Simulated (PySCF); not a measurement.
## Atomic calculation, with input and output: Zr⁺

Zr⁺, configuration 1s2 2s2 2p6 3s2 3p6 3d10 4s2 4p6 4d2 5s1, multiplicity 4. Computed at this level: unrestricted PBE0, ANO-RCC-VTZP, spin-free X2C-1e, Gaussian nucleus (PySCF).

Input file:
```python
from pyscf import gto, scf, dft, mp, cc
import basis_set_exchange as bse
mol = gto.M(atom="Zr 0 0 0", charge=1, spin=3, symmetry="D2h",
            basis=gto.basis.parse(bse.get_basis("ANO-RCC-VTZP", elements=["Zr"], fmt="nwchem", header=False)),
            nucmod="G")
mf = dft.UKS(mol, xc="PBE0").sfx2c1e()
mf.irrep_nelec = {'Ag': (8, 6), 'B1g': (2, 1), 'B2g': (1, 1), 'B3g': (1, 1), 'B1u': (3, 3), 'B2u': (3, 3), 'B3u': (3, 3)}
mf.kernel()
```

The script is an equivalent of what the driver set up; the driver started from orbitals of its own, so the log can be shorter than this script's would be, and it computed the properties (radii, ⟨L²⟩, response) afterwards. It held the occupations shell by shell, which the script's counts by irreducible representation don't always enforce.

The run was one of a batch that the task file lists, launched with:
```bash
OMP_NUM_THREADS=1 python <driver script> TASK.json OUT
```

The program's output (extracts):
```
damping factor = 0
level_shift factor = 0
DIIS = <class 'pyscf.scf.diis.CDIIS'>
diis_start_cycle = 1
diis_space = 10
diis_damp = 0
SCF conv_tol = 1e-09
SCF conv_tol_grad = None
number electrons alpha = 21  beta = 18
XC functionals = PBE0
    C. Adamo and V. Barone.,  J. Chem. Phys. 110, 6158 (1999)
    M. Ernzerhof and G. E. Scuseria.,  J. Chem. Phys. 110, 5029 (1999)
cycle= 1 E= -3597.59706096667  delta_E= -0.00695  |g|= 0.0288  |ddm|= 0.0841
cycle= 2 E= -3597.59720626642  delta_E= -0.000145  |g|= 0.00514  |ddm|= 0.0168
cycle= 3 E= -3597.59721244017  delta_E= -6.17e-06  |g|= 0.00101  |ddm|= 0.00378
cycle= 4 E= -3597.59721271695  delta_E= -2.77e-07  |g|= 0.000379  |ddm|= 0.000792
cycle= 5 E= -3597.59721275389  delta_E= -3.69e-08  |g|= 7.04e-06  |ddm|= 0.000252
cycle= 6 E= -3597.59721275394  delta_E= -5.64e-11  |g|= 5.62e-07  |ddm|= 1.63e-05
converged SCF energy = -3597.59721275394  <S^2> = 3.7516354  2S+1 = 4.0008176
```

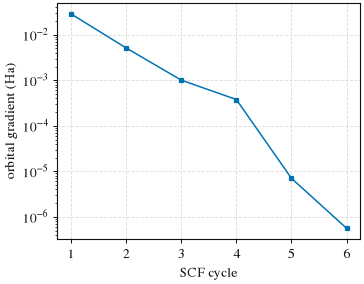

Fig. 1: Convergence: orbital gradient against the SCF cycle. The residual falls at every step. It goes from 0.029 to 5.6×10⁻⁷ in 6 steps.

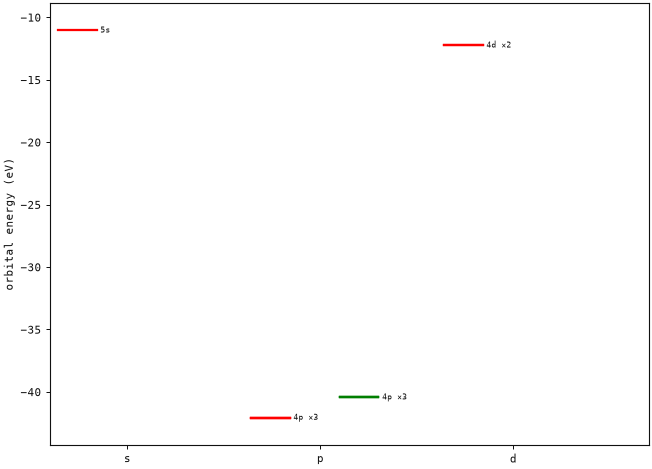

Fig. 2: Orbital energies of the mean field, from the top down to −42.1 eV, by angular momentum, α spin at the left of each column and β at the right; ×n counts the orbitals under one label. The highest filled orbital is 5s α at −11.0 eV, the lowest empty one d α at −8.80 eV.

Results in brief:

| quantity | value |
| --- | --- |
| outcome | converged |
| total energy | −3597.5972 hartree |
| ⟨S²⟩ | 3.752 |
| ⟨L²⟩ | 12.01 |
| SCF iterations | 6 |
| hardware | 1 CPU thread, shared host |
| CPU time | 0.8 s (integrals apart) |
